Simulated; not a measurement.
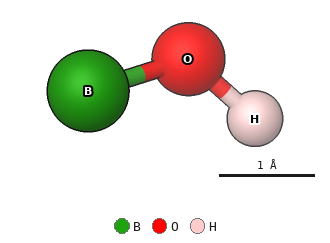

**Figure 1.** The structure as given in the input (ball-and-stick view, seen at a tilt).

Single-point calculation of BHO

BHO, computed with CCSD(T)/def2-TZVPP, RHF.

The geometry was optimised with B3LYP/def2-SVP.

**Input**
```yaml
basis:
  gaussian:
    orbitals: def2-TZVPP
crystal:
  periodic: [false, false, false]
  atoms:
    - {symbol: B, position_ang: [-0.038084, -0.490416, 0.383048]}
    - {symbol: O, position_ang: [0.149862, 0.513337, -0.413272]}
    - {symbol: H, position_ang: [1.007922, 0.949279, -0.530377]}
magnetization:
  spin_polarized: false
correlation:
  method: ccsd_t
  frozen_orbitals: {B: 1, H: 0, O: 1}
scf:
  omitted_lower_state_checks: [cluster_reference, increment]
```

Machine: 1 thread of Arm Neoverse V1, 112 GiB of memory available, shared host.

Launched with:
```bash
dft run in.yaml --threads 1 --pin off --max-ram 3480MiB --events-out events.jsonl --progress --plain --runs-dir runs
```

**Log**
```
Functional definition: HF
  name "HF"
  exchange = exact_x
  correlation = 0
these checks for a lower state are left out or cut short: cluster_reference, increment
480 factors; integrals over basis functions are off by at most 1.1e-3 eV
mean field evaluation 1: about -2723.1934 eV, gradient 3.3e1 eV
mean field evaluation 2: about -2723.1946 eV, gradient 3.3e1 eV
mean field evaluation 4: about -2725.0872 eV, gradient 2.2e0 eV
mean field evaluation 8: about -2725.1084 eV, gradient 1.2e-4 eV
mean field -2725.10836899 eV, -100.1458854155 hartree, gradient 1.8e-6 eV, S^2 0.000000; 0 other end points of the search recorded, 0 dependent functions left out
2 core orbitals not correlated: weight in the atoms' cores, before any rotation towards them, 1.000 or more for the frozen orbitals, at most 0.000 for the correlated occupied ones
reference -2725.10836899 eV, -100.1458854155 hartree; 5, 5 occupied and 69, 69 virtual orbitals, 480 factors
second order -8.47815788 eV of doubles, -0.00000000 eV of singles
cycle   1  -8.55847857 eV  change   -8.0e-2 eV  update   7.7e-2
cycle   2  -8.82035308 eV  change   -2.6e-1 eV  update   2.9e-2
cycle   3  -8.90181600 eV  change   -8.1e-2 eV  update   1.6e-2
cycle   4  -8.88906331 eV  change    1.3e-2 eV  update   3.6e-3
cycle   5  -8.89017552 eV  change   -1.1e-3 eV  update   1.4e-3
cycle   6  -8.89018542 eV  change   -9.9e-6 eV  update   4.4e-4
cycle   7  -8.89000924 eV  change    1.8e-4 eV  update   1.5e-4
cycle   8  -8.89008723 eV  change   -7.8e-5 eV  update   6.4e-5
cycle   9  -8.89009599 eV  change   -8.8e-6 eV  update   2.0e-5
cycle  10  -8.89008668 eV  change    9.3e-6 eV  update   6.6e-6
perturbative correction -0.33562680 eV, -0.0123340573 hartree
Total energy: -2734.33408246 eV, -100.4849241321 hartree
Checks for a lower state left out: cluster_reference, increment
```

**Key numbers**

```csv
quantity,value
outcome,converged
total energy,−100.484924 hartree
SCF energy,−100.145885 hartree
MP2 energy,−100.457452 hartree
CCSD energy,−100.472590 hartree
correlation energy,−0.339039 hartree
(T) correction,−0.012334 hartree
basis functions,76
T1 diagnostic,0.016
SCF solution under orbital rotations,stable
wall time,0.99 s
peak memory,0.15 GiB
```
